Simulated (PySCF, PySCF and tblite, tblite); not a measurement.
**C₅H₆O₃: conformers and averaged spectra**

Which conformers does C₅H₆O₃ (`C=C1CO[C@H]1C(=O)O`) populate, and what do their averaged NMR parameters look like?

Computed with tblite 0.8.0 (tight binding) and PySCF 2.14.0 (DFT, with response routines of our own); each step states its level. Atoms count from 0 throughout.

## 1. The molecule as given

14 atoms, charge 0, multiplicity 1; geometry from: MMFF94s geometry.

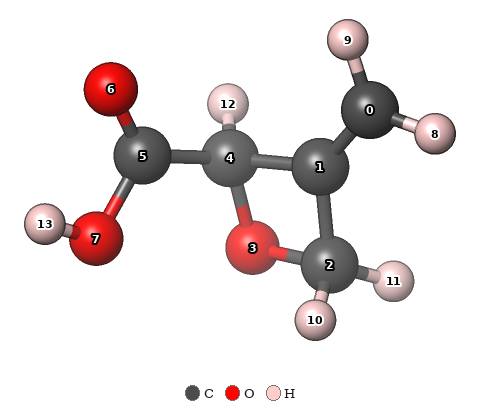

The starting geometry (carbon dark grey, oxygen red, hydrogen pink), atoms numbered.

## 2. GFN2-xTB relaxation, conformer 1

What the job is given:

```
{"job": {"xc": "GFN2-xTB", "basis": "xTB", "kind": "relax"}, "charge": 0, "multiplicity": 1}
C     -1.549600    -1.172400     0.552100
C     -0.896400    -0.180900    -0.065500
C     -1.025000     1.300300    -0.117100
O     -0.035600     1.297400    -1.168500
C      0.303400    -0.111300    -0.961600
C      1.657200    -0.413000    -0.229400
O      2.141000    -1.502600     0.060400
O      2.381100     0.698500     0.128400
H     -2.414900    -0.954800     1.175900
H     -1.250300    -2.203700     0.441100
H     -0.707900     1.874800     0.749600
H     -1.990900     1.693200    -0.483900
H      0.212800    -0.653200    -1.905200
H      3.174300     0.327100     0.560200
```

On the command line:

```bash
$ OMP_NUM_THREADS=1 python ens_run.py task.json out
```

One launch serves the whole session.

Log:

```text
step      E/eV     max force
  0    -704.66627    2.579
  1    -704.77754    2.047
  2    -704.85532    0.883
  3    -704.90082    0.796
  4    -704.96017    0.944
  5    -704.97076    0.491
  6    -704.97974    0.271
  7    -704.98626    0.292
  8    -704.99022    0.177
  9    -704.99187    0.107
 10    -704.99300    0.088
 11    -704.99408    0.116
 12    -704.99531    0.101
 13    -704.99659    0.088
 14    -704.99771    0.083
 15    -704.99853    0.082
 16    -704.99907    0.053
 17    -704.99949    0.048
 18    -704.99987    0.048
 19    -705.00026    0.059
 20    -705.00068    0.053
 21    -705.00108    0.057
 22    -705.00142    0.049
 23    -705.00176    0.057
 24    -705.00216    0.060
 25    -705.00269    0.064
 26    -705.00334    0.074
 27    -705.00408    0.088
 28    -705.00489    0.100
 29    -705.00588    0.112
 30    -705.00716    0.125
 31    -705.00869    0.124
 32    -705.01014    0.120
 33    -705.01130    0.113
 34    -705.01213    0.071
 35    -705.01272    0.086
 36    -705.01324    0.088
 37    -705.01369    0.062
 38    -705.01396    0.056
 39    -705.01411    0.031
 40    -705.01411    0.031
 41    -705.01419    0.026
 42    -705.01430    0.053
 43    -705.01434    0.028
 44    -705.01438    0.032
 45    -705.01446    0.029
 46    -705.01450    0.017
 47    -705.01456    0.028
 48    -705.01462    0.036
 49    -705.01467    0.023
 50    -705.01472    0.018
 51    -705.01477    0.023
 52    -705.01484    0.035
 53    -705.01492    0.035
 54    -705.01500    0.029
 55    -705.01509    0.028
 56    -705.01520    0.035
 57    -705.01534    0.049
 58    -705.01549    0.047
 59    -705.01567    0.032
 60    -705.01587    0.053
 61    -705.01609    0.067
 62    -705.01628    0.056
 63    -705.01642    0.035
 64    -705.01651    0.029
 65    -705.01658    0.028
 66    -705.01666    0.028
 67    -705.01671    0.026
 68    -705.01674    0.016
 69    -705.01677    0.017
 70    -705.01680    0.020
 71    -705.01686    0.019
 72    -705.01689    0.015
 73    -705.01693    0.019
 74    -705.01697    0.019
 75    -705.01701    0.015
 76    -705.01704    0.016
 77    -705.01707    0.015
 78    -705.01711    0.022
 79    -705.01716    0.020
 80    -705.01719    0.011
 81    -705.01720    0.009
 82    -705.01722    0.010
 83    -705.01725    0.016
 84    -705.01728    0.019
 85    -705.01733    0.016
 86    -705.01736    0.011
 87    -705.01738    0.012
 88    -705.01740    0.011
 89    -705.01741    0.010
 90    -705.01743    0.010
 91    -705.01744    0.009
 92    -705.01745    0.010
 93    -705.01746    0.009
 94    -705.01747    0.006
 95    -705.01747    0.005
 96    -705.01748    0.004
 97    -705.01748    0.005
 98    -705.01748    0.004
 99    -705.01749    0.005
100    -705.01749    0.005
101    -705.01749    0.006
102    -705.01750    0.006
103    -705.01750    0.006
104    -705.01751    0.005
105    -705.01751    0.005
106    -705.01751    0.003
```

The energy fell by 0.351 eV, and the atoms moved 0.21 Å (root mean square).

**GFN2-xTB relaxation, conformer 2**

What the job is given:

```
{"job": {"xc": "GFN2-xTB", "basis": "xTB", "kind": "relax"}, "charge": 0, "multiplicity": 1}
C     -1.453200     1.174500     0.751600
C     -0.887500     0.106100     0.203700
C     -1.264600    -0.900600    -0.829400
O     -0.149400    -1.683100    -0.405100
C      0.421400    -0.626200     0.416500
C      1.649200     0.117800    -0.252400
O      1.788700     0.560000    -1.391700
O      2.708100     0.283400     0.609500
H     -2.440500     1.492800     0.425200
H     -0.963900     1.747700     1.530300
H     -1.178800    -0.594700    -1.880600
H     -2.222300    -1.430300    -0.683600
H      0.616000    -0.978700     1.435900
H      3.376100     0.730900     0.048000
```

Log:

```text
step      E/eV     max force
  0    -704.65731    2.753
  1    -704.76510    2.285
  2    -704.83756    0.835
  3    -704.88847    0.723
  4    -704.93915    0.932
  5    -704.94990    0.473
  6    -704.96208    0.393
  7    -704.97346    0.309
  8    -704.97933    0.238
  9    -704.98216    0.103
 10    -704.98314    0.073
 11    -704.98373    0.069
 12    -704.98434    0.080
 13    -704.98496    0.068
 14    -704.98549    0.079
 15    -704.98597    0.073
 16    -704.98645    0.053
 17    -704.98690    0.057
 18    -704.98727    0.042
 19    -704.98753    0.047
 20    -704.98775    0.045
 21    -704.98803    0.044
 22    -704.98841    0.062
 23    -704.98893    0.096
 24    -704.98962    0.113
 25    -704.99045    0.099
 26    -704.99135    0.079
 27    -704.99228    0.071
 28    -704.99324    0.077
 29    -704.99436    0.088
 30    -704.99565    0.086
 31    -704.99690    0.091
 32    -704.99778    0.062
 33    -704.99835    0.052
 34    -704.99885    0.064
 35    -704.99943    0.075
 36    -705.00021    0.088
 37    -705.00112    0.095
 38    -705.00188    0.069
 39    -705.00231    0.043
 40    -705.00251    0.033
 41    -705.00251    0.033
 42    -705.00258    0.031
 43    -705.00274    0.055
 44    -705.00279    0.040
 45    -705.00283    0.033
 46    -705.00299    0.023
 47    -705.00304    0.028
 48    -705.00327    0.043
 49    -705.00355    0.051
 50    -705.00391    0.045
 51    -705.00426    0.045
 52    -705.00458    0.048
 53    -705.00493    0.044
 54    -705.00529    0.045
 55    -705.00569    0.050
 56    -705.00614    0.052
 57    -705.00660    0.046
 58    -705.00695    0.045
 59    -705.00722    0.056
 60    -705.00747    0.063
 61    -705.00768    0.079
 62    -705.00801    0.045
 63    -705.00842    0.083
 64    -705.00867    0.077
 65    -705.00909    0.049
 66    -705.00948    0.047
 67    -705.00980    0.045
 68    -705.01000    0.033
 69    -705.01016    0.034
 70    -705.01032    0.028
 71    -705.01047    0.033
 72    -705.01060    0.056
 73    -705.01072    0.031
 74    -705.01085    0.025
 75    -705.01090    0.023
 76    -705.01096    0.022
 77    -705.01102    0.024
 78    -705.01111    0.024
 79    -705.01121    0.022
 80    -705.01129    0.019
 81    -705.01134    0.019
 82    -705.01139    0.021
 83    -705.01145    0.028
 84    -705.01151    0.025
 85    -705.01157    0.023
 86    -705.01163    0.025
 87    -705.01170    0.024
 88    -705.01178    0.025
 89    -705.01184    0.021
 90    -705.01191    0.020
 91    -705.01198    0.022
 92    -705.01206    0.022
 93    -705.01214    0.020
 94    -705.01220    0.019
 95    -705.01226    0.020
 96    -705.01232    0.025
 97    -705.01239    0.026
 98    -705.01244    0.020
 99    -705.01246    0.013
100    -705.01248    0.014
101    -705.01250    0.015
102    -705.01252    0.013
103    -705.01254    0.012
104    -705.01255    0.013
105    -705.01257    0.009
106    -705.01258    0.010
107    -705.01259    0.009
108    -705.01260    0.009
109    -705.01262    0.014
110    -705.01264    0.010
111    -705.01266    0.011
112    -705.01267    0.012
113    -705.01269    0.014
114    -705.01272    0.014
115    -705.01274    0.016
116    -705.01276    0.014
117    -705.01278    0.009
118    -705.01279    0.008
119    -705.01280    0.009
120    -705.01280    0.009
121    -705.01281    0.007
122    -705.01281    0.008
123    -705.01282    0.006
124    -705.01282    0.006
125    -705.01282    0.002
```

The energy fell by 0.356 eV, and the atoms moved 0.30 Å (root mean square).

## 3. Shieldings, conformer 1: PBE0/pcSseg-1

What the job is given:

```
{"job": {"xc": "PBE0", "basis": "pcSseg-1", "kind": "nmr", "pop": true}, "charge": 0, "multiplicity": 1}
C     -1.434393    -1.130508     0.653555
C     -0.859705    -0.164432    -0.026192
C     -1.012537     1.317583    -0.197305
O      0.068065     1.328956    -1.139344
C      0.301774    -0.070004    -0.989222
C      1.616585    -0.443022    -0.329900
O      2.099630    -1.541706    -0.386624
O      2.143363     0.558353     0.366771
H     -2.271795    -0.937313     1.301715
H     -1.086713    -2.146333     0.580569
H     -0.789371     1.917635     0.690107
H     -1.951426     1.654918    -0.645837
H      0.199997    -0.628787    -1.925842
H      2.975848     0.284187     0.784049
```

Log:

```text
coarse grid: 12408 points
cycle   1  E = -418.9682428154  dE =  1.569e+00  |g| = 1.054e+00  |ddm| = 3.506e+00
cycle   2  E = -418.5568248875  dE =  4.114e-01  |g| = 1.838e+00  |ddm| = 2.243e+00
cycle   3  E = -419.1574245330  dE = -6.006e-01  |g| = 2.854e-01  |ddm| = 1.549e+00
cycle   4  E = -419.1713574739  dE = -1.393e-02  |g| = 1.045e-01  |ddm| = 2.654e-01
cycle   5  E = -419.1731181529  dE = -1.761e-03  |g| = 2.571e-02  |ddm| = 7.767e-02
cycle   6  E = -419.1732512759  dE = -1.331e-04  |g| = 7.484e-03  |ddm| = 3.005e-02
cycle   7  E = -419.1732604610  dE = -9.185e-06  |g| = 2.364e-03  |ddm| = 7.661e-03
final grid: 121896 points
cycle   8  E = -419.2530677853  dE = -1.081e-05  |g| = 1.578e-02  |ddm| = 2.659e-02
cycle   9  E = -419.2529828216  dE =  8.496e-05  |g| = 2.683e-02  |ddm| = 3.111e-02
cycle  10  E = -419.2531109257  dE = -1.281e-04  |g| = 2.710e-03  |ddm| = 2.048e-02
cycle  11  E = -419.2531123118  dE = -1.386e-06  |g| = 5.012e-04  |ddm| = 1.952e-03
cycle  12  E = -419.2531123558  dE = -4.402e-08  |g| = 1.457e-04  |ddm| = 6.298e-04
cycle  13  E = -419.2531123601  dE = -4.330e-09  |g| = 3.513e-05  |ddm| = 1.348e-04
cycle  14  E = -419.2531123603  dE = -2.101e-10  |g| = 1.648e-05  |ddm| = 4.002e-05
converged SCF energy = -419.2531123603

GIAO shielding tensors (ppm)
atom      isotropic    diamagn.    paramagn.     s11        s22        s33       span
  0 C       73.217     254.963    -181.746    -36.914     83.566    172.998    209.911
  1 C       33.149     256.684    -223.535    -67.093     36.676    129.864    196.957
  2 C      106.087     246.715    -140.628     76.125     87.934    154.202     78.077
  3 O      307.801     396.065     -88.264    269.063    296.092    358.249     89.187
  4 C       97.182     249.071    -151.889     79.450     82.728    129.369     49.919
  5 C       11.302     250.498    -239.196    -88.716     45.465     77.157    165.872
  6 O      -86.938     401.461    -488.399   -309.986   -222.563    271.735    581.721
  7 O      128.979     391.339    -262.360    -24.733    169.557    242.114    266.846
  8 H       26.399      29.738      -3.339     23.285     25.978     29.934      6.649
  9 H       26.159      30.947      -4.788     22.906     25.467     30.104      7.198
 10 H       26.180      29.078      -2.898     23.452     24.822     30.267      6.815
 11 H       26.288      28.308      -2.020     23.561     24.940     30.364      6.804
 12 H       26.143      29.991      -3.848     23.183     26.030     29.217      6.034
 13 H       25.419      29.611      -4.193     20.036     22.809     33.411     13.375
```

It took 31 s on 1 thread of Intel Xeon Platinum 8259CL at 2.50GHz, shared host; peak memory 0.74 GiB.

In short: HOMO -7.33 eV, LUMO -0.52 eV; dipole 2.13 D.

## 4. Shieldings, conformer 2: PBE0/pcSseg-1

What the job is given:

```
{"job": {"xc": "PBE0", "basis": "pcSseg-1", "kind": "nmr", "pop": false}, "charge": 0, "multiplicity": 1}
C     -1.265013     1.196945     0.747094
C     -0.828139     0.091680     0.186906
C     -1.311300    -0.909850    -0.818845
O     -0.119537    -1.685034    -0.630477
C      0.433951    -0.734716     0.275648
C      1.632697     0.017139    -0.273141
O      1.925441     0.128672    -1.427780
O      2.312308     0.605547     0.720101
H     -2.233128     1.600700     0.506249
H     -0.671889     1.731716     1.468713
H     -1.396871    -0.535727    -1.843368
H     -2.212287    -1.469030    -0.550835
H      0.678248    -1.157992     1.255212
H      3.054841     1.119477     0.362357
```

Log:

```text
coarse grid: 12408 points
cycle   1  E = -418.9647488639  dE =  1.567e+00  |g| = 1.058e+00  |ddm| = 3.500e+00
cycle   2  E = -418.4945506189  dE =  4.702e-01  |g| = 1.922e+00  |ddm| = 2.385e+00
cycle   3  E = -419.1554316872  dE = -6.609e-01  |g| = 3.039e-01  |ddm| = 1.709e+00
cycle   4  E = -419.1711302679  dE = -1.570e-02  |g| = 1.042e-01  |ddm| = 2.518e-01
cycle   5  E = -419.1728452802  dE = -1.715e-03  |g| = 2.607e-02  |ddm| = 7.026e-02
cycle   6  E = -419.1729866745  dE = -1.414e-04  |g| = 8.014e-03  |ddm| = 2.887e-02
cycle   7  E = -419.1729981238  dE = -1.145e-05  |g| = 2.624e-03  |ddm| = 7.022e-03
cycle   8  E = -419.1729995835  dE = -1.460e-06  |g| = 5.837e-04  |ddm| = 2.111e-03
final grid: 121896 points
cycle   9  E = -419.2527188564  dE = -1.803e-05  |g| = 1.440e-02  |ddm| = 2.799e-02
cycle  10  E = -419.2526557368  dE =  6.312e-05  |g| = 2.376e-02  |ddm| = 2.760e-02
cycle  11  E = -419.2527548477  dE = -9.911e-05  |g| = 2.808e-03  |ddm| = 1.854e-02
cycle  12  E = -419.2527563469  dE = -1.499e-06  |g| = 4.571e-04  |ddm| = 1.954e-03
cycle  13  E = -419.2527563815  dE = -3.460e-08  |g| = 1.432e-04  |ddm| = 4.886e-04
cycle  14  E = -419.2527563854  dE = -3.960e-09  |g| = 4.044e-05  |ddm| = 1.272e-04
cycle  15  E = -419.2527563857  dE = -2.732e-10  |g| = 1.451e-05  |ddm| = 3.628e-05
converged SCF energy = -419.2527563857

GIAO shielding tensors (ppm)
atom      isotropic    diamagn.    paramagn.     s11        s22        s33       span
  0 C       73.988     254.852    -180.864    -35.482     85.178    172.269    207.751
  1 C       32.036     255.957    -223.921    -68.552     34.874    129.787    198.339
  2 C      105.858     246.957    -141.099     76.271     87.591    153.711     77.440
  3 O      312.181     396.174     -83.994    266.853    305.176    364.514     97.661
  4 C       99.015     249.941    -150.926     77.766     83.286    135.994     58.228
  5 C       12.865     251.462    -238.597    -95.254     60.102     73.745    168.999
  6 O      -91.543     401.236    -492.779   -324.634   -239.243    289.249    613.883
  7 O      134.666     392.483    -257.818     -6.095    155.014    255.078    261.174
  8 H       26.418      29.510      -3.092     23.433     25.898     29.923      6.490
  9 H       26.218      31.053      -4.835     23.044     25.550     30.060      7.016
 10 H       26.115      29.070      -2.955     23.348     24.801     30.196      6.848
 11 H       26.331      28.446      -2.115     23.528     24.945     30.522      6.994
 12 H       26.084      30.396      -4.313     22.793     26.006     29.451      6.658
 13 H       25.659      29.853      -4.194     20.207     22.766     34.005     13.798
```

It took 25 s on 1 thread of Intel Xeon Platinum 8259CL at 2.50GHz, shared host; peak memory 0.77 GiB.

This run: HOMO -7.37 eV, LUMO -0.50 eV; dipole 2.87 D.

## 5. Averages: properties at PBE0/pcSseg-1

What the job is given:

```
{"job": {"study": "conf", "smiles": "C=C1CO[C@H]1C(=O)O", "search": {"seed": 3383, "n_embed": 90, "ff_keep": 18, "window": 3.0, "nmax": 10, "temps": [250, 273.15, 298.15, 323.15, 373.15], "t_ref": 298.15, "order": 0.002}, "level": {"nmr": {"xc": "PBE0", "basis": "pcSseg-1"}}, "kind": "conf"}, "charge": 0, "multiplicity": 1}
C     -1.434393    -1.130508     0.653555
C     -0.859705    -0.164432    -0.026192
C     -1.012537     1.317583    -0.197305
O      0.068065     1.328956    -1.139344
C      0.301774    -0.070004    -0.989222
C      1.616585    -0.443022    -0.329900
O      2.099630    -1.541706    -0.386624
O      2.143363     0.558353     0.366771
H     -2.271795    -0.937313     1.301715
H     -1.086713    -2.146333     0.580569
H     -0.789371     1.917635     0.690107
H     -1.951426     1.654918    -0.645837
H      0.199997    -0.628787    -1.925842
H      2.975848     0.284187     0.784049
```

Log:

```text
conformer  sym    E(xTB)   E(DFT)   G(298.15 K)  weight  dipole/D
    1     C1      0.000    0.000    0.000   0.5779    2.128
    2     C1      0.108    0.242    0.186   0.4221    2.868

mean shielding (ppm) by class
class atoms           250 K   273.15 K   298.15 K   323.15 K   373.15 K
  0 C  0              73.53     73.537     73.542     73.547     73.555
  1 C  1             32.697     32.688     32.679     32.672     32.661
  2 C  2            105.994    105.992     105.99    105.989    105.986
  3 O  3            309.581    309.617     309.65    309.678    309.723
  4 C  4             97.927     97.942     97.956     97.968     97.987
  5 C  5             11.937      11.95     11.962     11.972     11.988
  6 O  6            -88.809    -88.847    -88.882    -88.911    -88.959
  7 O  7             131.29    131.337     131.38    131.416    131.475
  8 H  8             26.407     26.407     26.407     26.407     26.407
  9 H  9             26.183     26.184     26.184     26.184     26.185
 10 H  10            26.154     26.153     26.153     26.152     26.152
 11 H  11            26.306     26.306     26.307     26.307     26.307
 12 H  12            26.119     26.118     26.118     26.118     26.117
 13 H  13            25.516     25.518      25.52     25.522     25.524
```

The search (ETKDG, MMFF94s, GFN2-xTB) embedded 90 structures, kept 2 distinct ones after the force field and 2 after xTB; 2 within 3.0 kcal/mol were carried on. Energies: PBE0/pcSseg-1 with D3(BJ).

The conformers at 298 K:

```csv
no.,group,mirror pair,ΔE xTB,ΔE DFT,ΔG,weight (%),μ (D),O3–C4–C5–O7 (°),O6–C5–O7–H13 (°),"A, B, C (GHz)"
1,C1,no,0.00,0.00,0.00,57.8,2.13,20,2,"3.24, 1.88, 1.44"
2,C1,no,0.11,0.24,0.19,42.2,2.87,-163,0,"3.25, 1.85, 1.42"
```

Energies in kcal/mol. ΔG holds xTB vibrations and rotation, symmetry numbers and mirror pairs.

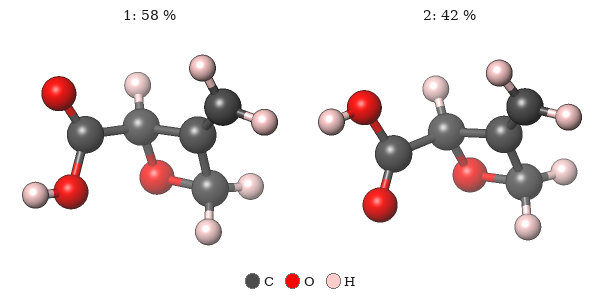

The conformers with their weights.

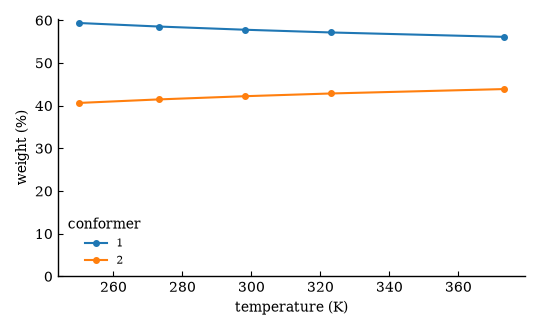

Weights against temperature.

Other ways of weighting, at the same temperature:

```csv
scheme,1,2,mean μ (D)
DFT free energy,58,42,2.44
"DFT energy, symmetry counted",60,40,2.42
DFT energy alone,60,40,2.42
"xTB energy, symmetry counted",55,45,2.46
xTB free energy,52,48,2.48
lowest conformer only,100,0,2.13
equal weights,50,50,2.50
```

Shifts against references run at the same level (17O H2O 336.1, 13C TMS 186.9, 1H TMS 31.72 ppm of shielding), by class of atoms, at 298 K:

```csv
atoms,environment,no. 1,no. 2,average
C5,carboxylic acid carbon,175.6,174.1,175.0
C1,fully substituted alkene carbon,153.8,154.9,154.2
C0,terminal =CH2 carbon,113.7,112.9,113.4
C4,"sp3 CH bonded to O, α to a carbonyl",89.7,87.9,89.0
C2,allylic sp3 CH2 bonded to O,80.8,81.1,80.9
H13,hydrogen on an acid hydroxyl oxygen,6.30,6.06,6.20
H12,"hydrogen on an sp3 CH bonded to O, α to a carbonyl",5.57,5.63,5.60
H10,hydrogen on an allylic sp3 CH2 bonded to O,5.54,5.60,5.56
H9,hydrogen on a terminal =CH2 carbon,5.56,5.50,5.53
H11,hydrogen on an allylic sp3 CH2 bonded to O,5.43,5.39,5.41
H8,hydrogen on a terminal =CH2 carbon,5.32,5.30,5.31
O6,carbonyl oxygen,423.0,427.6,425.0
O7,acid hydroxyl oxygen,207.1,201.4,204.7
O3,ether oxygen,28.3,23.9,26.4
```

Effective distances for nuclear Overhauser effects, ⟨r⁻⁶⟩^(−1/6) over all pairs of two classes (Å): H10···H11 1.79; H8···H9 1.84; H9···H12 3.20; H8···H11 3.25; H8···H10 3.28; H11···H12 3.40; H12···H13 3.67; H10···H12 3.78.

## 6. Results

```
                           quantity                                                value
                         conformers  2; the first in weight is no. 1 (C1), 58 % at 298 K
            root-mean-square dipole                                               2.47 D
averaged 13C shifts (PBE0/pcSseg-1)                  175.0, 154.2, 113.4, 89.0, 80.9 ppm
 averaged 1H shifts (PBE0/pcSseg-1)               6.20, 5.60, 5.56, 5.53, 5.41, 5.31 ppm
```

What this shows: Conformer 1 leads with 58 % at 298 K, and its share goes from 59 % at 250 K to 56 % at 373 K. Among conformers over 5 %, H13 differs by 0.24 ppm, while the average moves by 0.01 ppm from 250 to 373 K. Protons on O, N or S exchange and bind to solvent, so their values hold for the lone molecule only.
